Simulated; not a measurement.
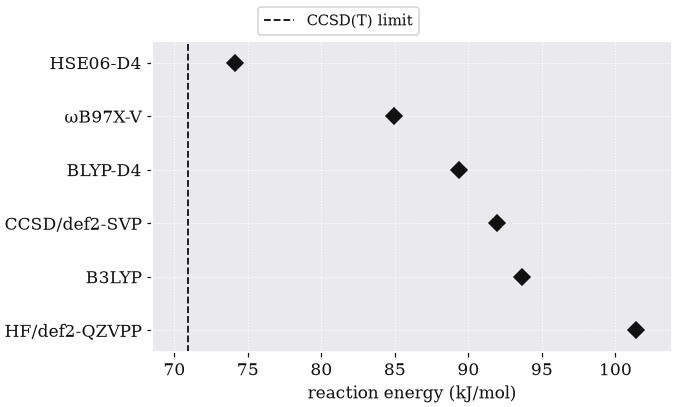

Electronic reaction energy of CH₅FGeSe (C[Se][GeH2][F]) + CH₄ (C) → C₂H₈GeSe ([CH3][GeH2][Se]C) + HF (F) (SMILES in brackets) at several levels (functionals in def2-TZVPP unless a basis is named), isolated molecules at PBE0-D4 triple-zeta geometries, minima by their frequencies, no zero-point or thermal terms. The line is frozen-core CCSD(T) at the basis limit (MP2 extrapolated from triple and quadruple zeta, plus CCSD(T) less MP2 in a smaller set). No dispersion term is added to B3LYP. The distance of CCSD/def2-SVP to the limit includes basis error.

Question: Which level comes closest to the line (CCSD(T) limit), and which misses most?

Answer: Closest HSE06-D4 (74.1 kJ/mol), against 70.9 kJ/mol; farthest HF/def2-QZVPP (101.4 kJ/mol).

Question: What range do the values span, the line included?

Answer: From 70.9 kJ/mol (CCSD(T) limit) to 101.4 kJ/mol (HF/def2-QZVPP).

Caveats: no scalar relativity up to krypton; outer-core shells are correlated without core-valence functions, which makes the correlated values less sure; one conformer of each flexible molecule.
